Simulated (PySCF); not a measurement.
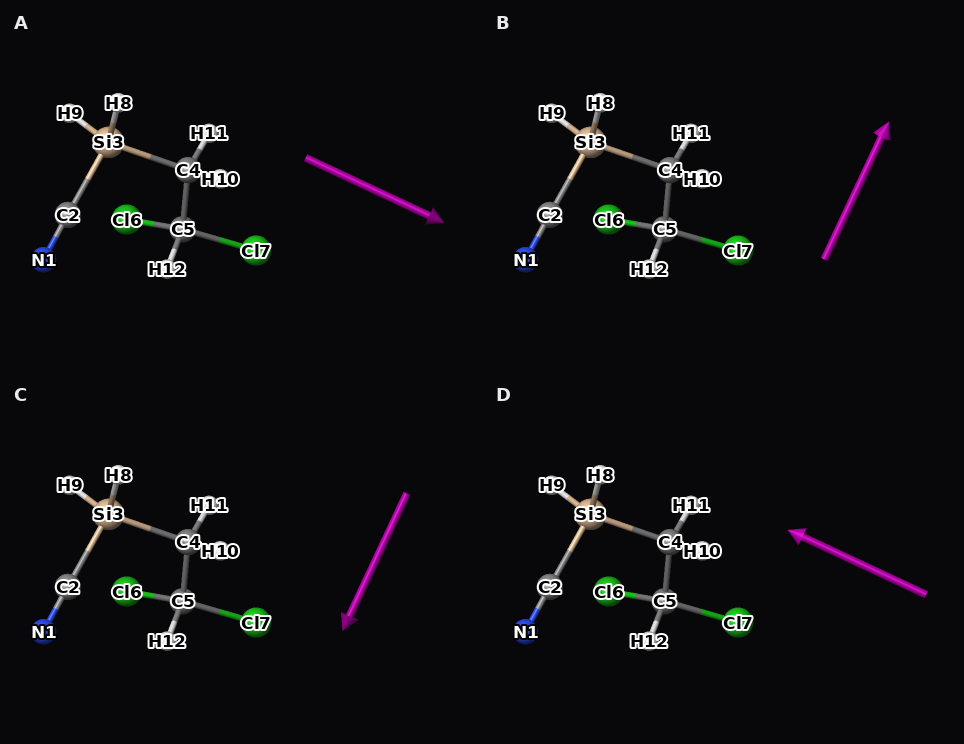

The same molecule four times, each with an arrow. The geometry was computed by an optimisation with GFN2-xTB. No frequency run is at hand to confirm it as a minimum. Level of theory: CAM-B3LYP/def2-SVPD, gas phase (PySCF 2.14.0).

Which arrow points along the dipole moment, from the negative to the positive end?

Answer. B. The dipole moment is 3.73 D; it points from the side of N1 to the side of H8, H11 (the outermost atoms at the two ends).

The geometry is semi-empirical. Around Si such bond lengths and angles can be off by a tenth of an ångström or more and by several degrees, and values that hang on the shape move with them.

Cost: the TDDFT CAM-B3LYP/def2-SVPD run behind this (12 atoms in its input) took 88 s of wall time on one thread of Arm Neoverse N1, with a peak memory of 0.9 GiB. The host was shared, so the time is rough.
